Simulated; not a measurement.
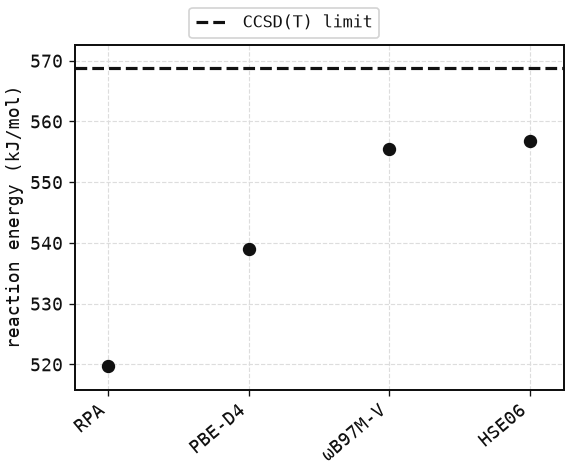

Electronic reaction energy of SiHCl₃ (Cl[SiH](Cl)Cl) → Cl₂ (ClCl) + SiHCl ([SiH]Cl) [singlet] (SMILES in brackets) at several levels (functionals in def2-TZVPP unless a basis is named), isolated molecules at PBE0-D4 triple-zeta geometries, minima by their frequencies, no zero-point or thermal terms. The line is frozen-core CCSD(T) at the basis limit (scheme: direct). RPA holds a correlation term that converges slowly with the basis, so part of the distance to the limit is basis error. No dispersion term is added to HSE06. The limit lies 12.6 kJ/mol from CCSD(T)/def2-TZVPP, so the line itself is uncertain by a part of that.

Question: What do zero-point energy and temperature add?

Answer: Zero-point change −13.6 kJ/mol; at 298.15 K and 1 bar the CCSD(T) limit plus thermal terms gives an enthalpy of reaction of 558.7 and a free energy of 511.0 kJ/mol (harmonic PBE0-D4 modes, ideal gas).

Question: Give the values.

Answer:
| level | kJ/mol | less CCSD(T) limit |
| --- | --- | --- |
| RPA | 519.7 | −49.0 |
| PBE-D4 | 538.9 | −29.8 |
| ωB97M-V | 555.5 | −13.2 |
| HSE06 | 556.8 | −11.9 |
| CCSD(T) limit | 568.7 | 0.0 |
